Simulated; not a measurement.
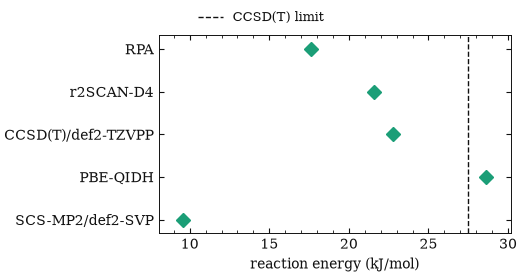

Electronic reaction energy of SnGeH₅Cl ([Cl][SnH2][GeH3]) + H₂O (O) → SnH₃OCl ([OH][SnH2][Cl]) + GeH₄ ([GeH4]) (SMILES in brackets) at several levels (functionals in def2-TZVPP unless a basis is named), isolated molecules at PBE0-D4 triple-zeta geometries, minima by their frequencies, no zero-point or thermal terms. The line is frozen-core CCSD(T) at the basis limit (MP2 extrapolated from triple and quadruple zeta, plus CCSD(T) less MP2 in a smaller set). RPA and PBE-QIDH hold a correlation term that converges slowly with the basis, so part of the distance to the limit is basis error. No dispersion term is added to PBE-QIDH. The distance of CCSD(T)/def2-TZVPP and SCS-MP2/def2-SVP to the limit includes basis error. Core potentials past Kr. The limit lies 4.7 kJ/mol from CCSD(T)/def2-TZVPP, so the line itself is uncertain by a part of that.

Which level comes closest to the line (CCSD(T) limit), and which misses most?

Closest PBE-QIDH (28.6 kJ/mol), against 27.5 kJ/mol; farthest SCS-MP2/def2-SVP (9.6 kJ/mol).

What range do the values span, the line included?

From 9.6 kJ/mol (SCS-MP2/def2-SVP) to 28.6 kJ/mol (PBE-QIDH).

Known limits of this run: no scalar relativity up to krypton; outer-core shells are correlated without core-valence functions, which makes the correlated values less sure; spin-orbit coupling is left out, and with Sn it can shift these values.
